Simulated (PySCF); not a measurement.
**Geometry relaxation of C$_{2}$H$_{7}$NZn**

The run: geometry relaxation of C$_{2}$H$_{7}$NZn, SMILES C[CH2][Zn][NH2]. Method and program: PBE0-D3(BJ)/def2-SVPD geometry optimisation, gas phase (PySCF 2.14.0).

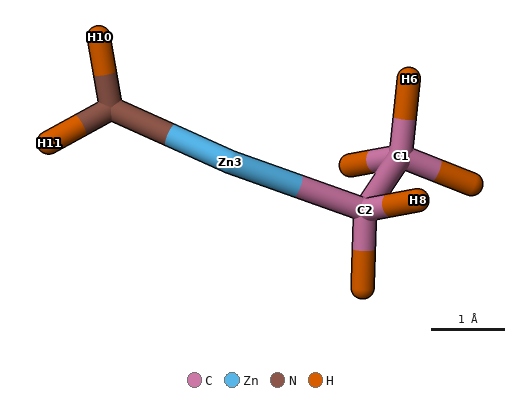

Figure 1. The structure as given in the input (stick view, seen at a tilt; atoms are numbered from 1 in the order of the input). Sticks mark near contacts. Bond lengths as drawn: C–C 1.53 Å, C–H 1.09 Å, C–Zn 2.03 Å, H–N 1.01 Å and N–Zn 1.87 Å.

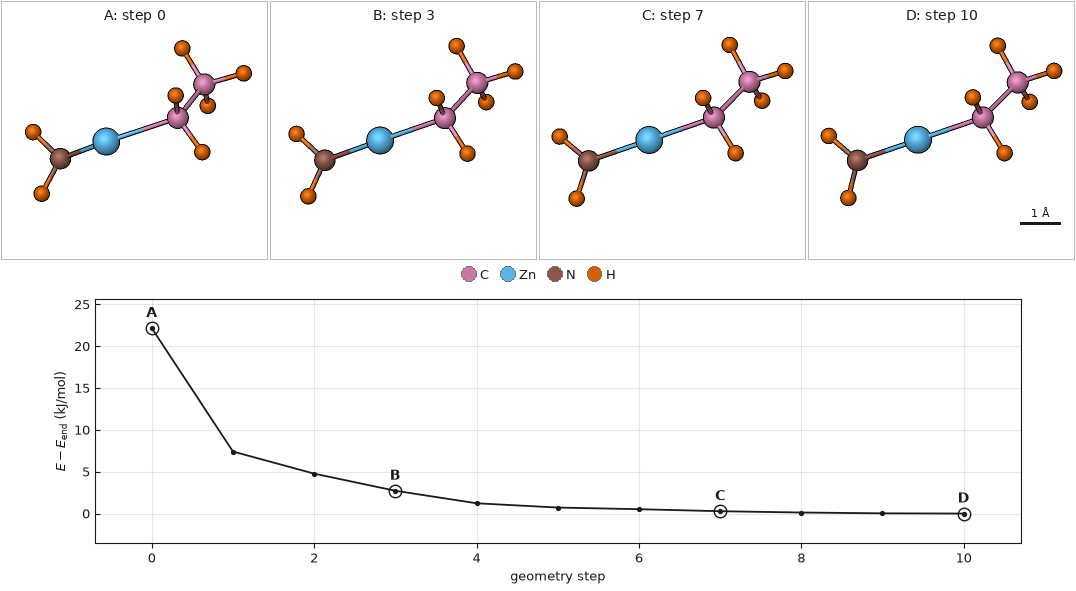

Figure 2. Frames of the relaxation (ball-and-stick view, seen at a tilt) above the curves, on which the letters mark them (steps are counted from 0).

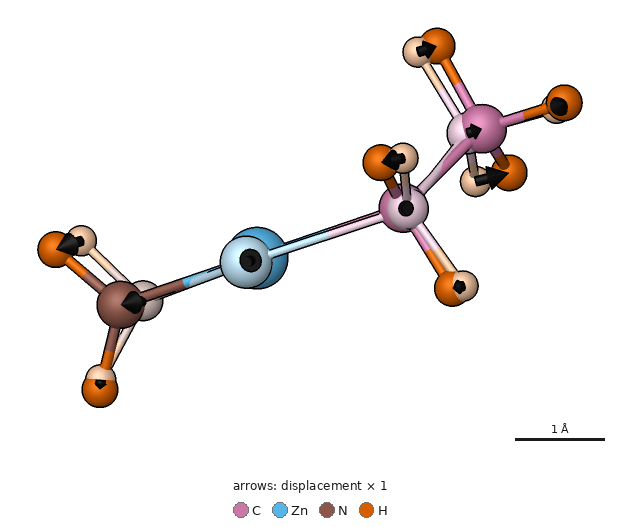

Figure 3. Start (faint) and end (solid) with the displacements as black arrows, at true length (ball-and-stick view, seen at a tilt). The two geometries are laid on each other by the best rigid fit. The energy falls by 22.2 kJ/mol in 10 geometry steps. The largest force component goes from 0.77 to 0.0087 eV/Å. The largest move after the best rigid fit is that of H7, 0.40 Å. Largest moves by element: H 0.40 Å, Zn 0.37 Å, N 0.35 Å, C 0.18 Å. Among the contacts that change: C2–Zn3 2.032 → 1.939 Å, Zn3–N4 1.867 → 1.821 Å, C1–H5 1.092 → 1.102 Å. Among the angles that change: C2–Zn3–N4 151.0° → 179.3°, Zn3–N4–H10 119.0° → 124.9°, C1–C2–Zn3 109.2° → 114.7°. (Atoms are counted from 1 in the order of the input.)

These pictures come from the run below.

Input:
```
{"job": {"xc": "PBE0", "basis": "def2-SVPD", "d3": "d3bj", "grid": 2, "kind": "geom"}, "charge": 0, "multiplicity": 1}
C     -0.838666     1.312798     0.575008
C     -0.460581     0.826891    -0.821731
Zn     0.726161    -0.814439    -0.659400
N      1.294051    -2.334333     0.264050
H     -1.525402     2.159480     0.506074
H      0.037806     1.641485     1.131864
H     -1.333271     0.529029     1.147034
H      0.012609     1.641554    -1.366210
H     -1.369440     0.570843    -1.365989
H      2.161494    -2.297458     0.784052
H      1.295239    -3.235850    -0.194752
```

The first line tells a small driver script what to run in PySCF; the rest is the geometry in Å.

Launch command:
```bash
OMP_NUM_THREADS=1 python <driver script> task.json out
```

The program's output:
```
step   0  E = -1913.82564746  max force = 0.014954
step   1  E = -1913.83126317  max force = 0.006771
step   2  E = -1913.83226914  max force = 0.003823
step   3  E = -1913.83304888  max force = 0.003511
step   4  E = -1913.83361833  max force = 0.002050
step   5  E = -1913.83381293  max force = 0.001683
step   6  E = -1913.83388804  max force = 0.000779
step   7  E = -1913.83397986  max force = 0.001124
step   8  E = -1913.83403899  max force = 0.001582
step   9  E = -1913.83407640  max force = 0.000907
step  10  E = -1913.83408654  max force = 0.000170
optimisation converged
```

Trajectory as extended XYZ (Å, eV, eV/Å), 10 of the 11 frames kept, from step=0 to step=10:
```
11
Properties=species:S:1:pos:R:3:forces:R:3 step=0 energy=-52077.84847
C    -0.8387    1.3128    0.5750    0.1151  -0.1830  -0.4301
C    -0.4606    0.8269   -0.8217    0.6938  -0.6954   0.2623
Zn    0.7262   -0.8144   -0.6594   -0.7690   0.4412   0.5480
N     1.2940   -2.3343    0.2641    0.0491   0.3060  -0.4274
H    -1.5254    2.1595    0.5061   -0.2163   0.2782   0.0950
H     0.0378    1.6415    1.1319    0.2255   0.1051   0.2872
H    -1.3333    0.5290    1.1470   -0.1457  -0.1913   0.2975
H     0.0126    1.6416   -1.3662    0.2452   0.2013  -0.3270
H    -1.3694    0.5708   -1.3660   -0.2290  -0.2116  -0.3131
H     2.1615   -2.2975    0.7841    0.1584   0.1367   0.1598
H     1.2952   -3.2359   -0.1948   -0.1270  -0.1872  -0.1520
11
Properties=species:S:1:pos:R:3:forces:R:3 step=1 energy=-52078.00128
C    -0.8714    1.3620    0.5746   -0.0229  -0.0019  -0.1822
C    -0.4530    0.7900   -0.7822    0.2646  -0.2955   0.1476
Zn    0.6319   -0.8391   -0.4992   -0.3482   0.2398   0.1575
N     1.3381   -2.3787    0.2331    0.1757   0.0505  -0.2375
H    -1.5294    2.2358    0.4509   -0.0371   0.0593   0.0626
H    -0.0043    1.6906    1.1629    0.0202   0.0109   0.0859
H    -1.4198    0.6249    1.1761   -0.0206  -0.0049   0.0895
H     0.0785    1.5587   -1.3599    0.0919  -0.0361  -0.0925
H    -1.3488    0.5303   -1.3653   -0.0114  -0.0682  -0.0811
H     2.2344   -2.3312    0.7082   -0.0153   0.0572   0.0681
H     1.3437   -3.2431   -0.2993   -0.0970  -0.0111  -0.0178
11
Properties=species:S:1:pos:R:3:forces:R:3 step=2 energy=-52078.02865
C    -0.8800    1.3732    0.5775   -0.0282   0.0428  -0.1424
C    -0.4459    0.7715   -0.7649    0.0542  -0.0203   0.0820
Zn    0.6106   -0.8353   -0.4712   -0.1282  -0.0384   0.1898
N     1.3501   -2.3752    0.2104    0.1668   0.0192  -0.1966
H    -1.5288    2.2541    0.4396    0.0022   0.0059   0.0172
H    -0.0200    1.7030    1.1788    0.0045  -0.0086   0.0148
H    -1.4436    0.6553    1.1915    0.0036  -0.0047   0.0087
H     0.1068    1.5159   -1.3580    0.0212  -0.0058  -0.0141
H    -1.3309    0.5020   -1.3637   -0.0079  -0.0013  -0.0148
H     2.2456   -2.3281    0.6880   -0.0543  -0.0092   0.0131
H     1.3361   -3.2363   -0.3280   -0.0339   0.0204   0.0422
11
Properties=species:S:1:pos:R:3:forces:R:3 step=3 energy=-52078.04987
C    -0.9018    1.4067    0.5759   -0.0225   0.0603   0.0125
C    -0.4415    0.7498   -0.7283   -0.0902   0.1341  -0.0426
Zn    0.5838   -0.8514   -0.4093    0.0318  -0.1805   0.1586
N     1.3861   -2.3930    0.1715    0.0975   0.0349  -0.1324
H    -1.5291    2.2977    0.4002    0.0237  -0.0282  -0.0253
H    -0.0532    1.7375    1.1953   -0.0101  -0.0135  -0.0285
H    -1.4947    0.7219    1.2021    0.0095   0.0027  -0.0357
H     0.1424    1.4601   -1.3362   -0.0169   0.0050   0.0223
H    -1.3137    0.4750   -1.3466    0.0065   0.0331   0.0183
H     2.2815   -2.3562    0.6475   -0.0404  -0.0521  -0.0056
H     1.3402   -3.2481   -0.3722    0.0111   0.0044   0.0584
11
Properties=species:S:1:pos:R:3:forces:R:3 step=4 energy=-52078.06537
C    -0.9306    1.4518    0.5729   -0.0089   0.0432   0.1049
C    -0.4413    0.7291   -0.6820   -0.1007   0.0949  -0.0810
Zn    0.5609   -0.8828   -0.3313    0.0570  -0.1054   0.0710
N     1.4373   -2.4202    0.1228    0.0377   0.0548  -0.0784
H    -1.5277    2.3502    0.3400    0.0237  -0.0333  -0.0396
H    -0.0977    1.7864    1.2117   -0.0079  -0.0131  -0.0444
H    -1.5623    0.8092    1.2063    0.0066  -0.0008  -0.0506
H     0.1766    1.4020   -1.3006   -0.0205   0.0072   0.0352
H    -1.2987    0.4526   -1.3211    0.0113   0.0290   0.0306
H     2.3330   -2.4041    0.5954   -0.0162  -0.0573   0.0027
H     1.3506   -3.2743   -0.4142    0.0179  -0.0191   0.0494
11
Properties=species:S:1:pos:R:3:forces:R:3 step=6 energy=-52078.07271
C    -0.9538    1.4777    0.5735    0.0039  -0.0110   0.0257
C    -0.4471    0.7205   -0.6522    0.0046  -0.0258  -0.0255
Zn    0.5582   -0.9005   -0.2878    0.0072   0.0186  -0.0028
N     1.4928   -2.4253    0.0722    0.0167   0.0290  -0.0400
H    -1.5271    2.3767    0.2941   -0.0015   0.0055   0.0007
H    -0.1305    1.8135    1.2216    0.0011   0.0005   0.0007
H    -1.6140    0.8583    1.1986   -0.0053   0.0007  -0.0011
H     0.1882    1.3784   -1.2686   -0.0004   0.0036   0.0001
H    -1.2957    0.4461   -1.3020    0.0007  -0.0044  -0.0003
H     2.3808   -2.4406    0.5565   -0.0092  -0.0073   0.0187
H     1.3483   -3.3049   -0.4059   -0.0178  -0.0096   0.0237
11
Properties=species:S:1:pos:R:3:forces:R:3 step=7 energy=-52078.07520
C    -0.9587    1.4755    0.5731    0.0099  -0.0373  -0.0578
C    -0.4487    0.7228   -0.6554    0.0487  -0.0425   0.0245
Zn    0.5678   -0.8956   -0.2932   -0.0292   0.0572  -0.0151
N     1.5190   -2.4118    0.0482    0.0285  -0.0197  -0.0163
H    -1.5280    2.3753    0.2899   -0.0114   0.0203   0.0202
H    -0.1365    1.8072    1.2234    0.0032   0.0051   0.0261
H    -1.6244    0.8537    1.1888   -0.0069   0.0011   0.0260
H     0.1853    1.3862   -1.2667    0.0025   0.0022  -0.0152
H    -1.2959    0.4492   -1.3061   -0.0053  -0.0158  -0.0150
H     2.3948   -2.4437    0.5522    0.0001   0.0304   0.0225
H     1.3253   -3.3188   -0.3544   -0.0402  -0.0011   0.0002
11
Properties=species:S:1:pos:R:3:forces:R:3 step=8 energy=-52078.07681
C    -0.9588    1.4665    0.5708    0.0087  -0.0367  -0.0814
C    -0.4475    0.7265   -0.6658    0.0528  -0.0283   0.0393
Zn    0.5776   -0.8865   -0.3074   -0.0405   0.0565  -0.0113
N     1.5351   -2.3973    0.0330    0.0333  -0.0538   0.0060
H    -1.5298    2.3680    0.2964   -0.0117   0.0189   0.0218
H    -0.1370    1.7933    1.2239    0.0023   0.0047   0.0292
H    -1.6237    0.8372    1.1797   -0.0043   0.0006   0.0299
H     0.1814    1.3984   -1.2730    0.0009   0.0011  -0.0164
H    -1.2946    0.4523   -1.3162   -0.0051  -0.0157  -0.0170
H     2.4002   -2.4350    0.5547    0.0055   0.0458   0.0129
H     1.2972   -3.3232   -0.2961   -0.0420   0.0070  -0.0132
11
Properties=species:S:1:pos:R:3:forces:R:3 step=9 energy=-52078.07783
C    -0.9562    1.4558    0.5670    0.0015  -0.0152  -0.0467
C    -0.4444    0.7302   -0.6779    0.0251  -0.0022   0.0225
Zn    0.5840   -0.8773   -0.3215   -0.0180   0.0148   0.0026
N     1.5389   -2.3872    0.0320    0.0169  -0.0364   0.0094
H    -1.5327    2.3585    0.3070   -0.0050   0.0069   0.0093
H    -0.1347    1.7792    1.2231    0.0003   0.0017   0.0136
H    -1.6159    0.8177    1.1731   -0.0001  -0.0001   0.0143
H     0.1785    1.4098   -1.2830   -0.0011   0.0001  -0.0066
H    -1.2915    0.4539   -1.3279   -0.0011  -0.0077  -0.0092
H     2.4013   -2.4198    0.5589   -0.0031   0.0243  -0.0051
H     1.2727   -3.3208   -0.2508   -0.0154   0.0138  -0.0041
11
Properties=species:S:1:pos:R:3:forces:R:3 step=10 energy=-52078.07811
C    -0.9564    1.4527    0.5635   -0.0030   0.0003  -0.0062
C    -0.4414    0.7307   -0.6816    0.0007   0.0087   0.0022
Zn    0.5852   -0.8749   -0.3223    0.0001  -0.0046   0.0046
N     1.5390   -2.3843    0.0352   -0.0014  -0.0078   0.0046
H    -1.5351    2.3556    0.3077   -0.0003  -0.0011  -0.0010
H    -0.1371    1.7761    1.2229   -0.0007   0.0002  -0.0004
H    -1.6147    0.8122    1.1692    0.0012   0.0000   0.0003
H     0.1805    1.4114   -1.2865   -0.0009   0.0003   0.0015
H    -1.2869    0.4521   -1.3332    0.0018  -0.0012  -0.0024
H     2.4060   -2.4119    0.5544    0.0023   0.0034  -0.0054
H     1.2610   -3.3196   -0.2295    0.0002   0.0017   0.0024
```

Key numbers:

```csv
quantity,value
outcome,converged
total energy,−1913.834087 hartree
dipole moment,0.09 D
point group,C1
hardware,"1 CPU thread, shared host"
wall time,1.7 min
peak memory,0.61 GiB
```

Hardware used: one thread of Arm Neoverse V2. The machine was shared with other jobs.
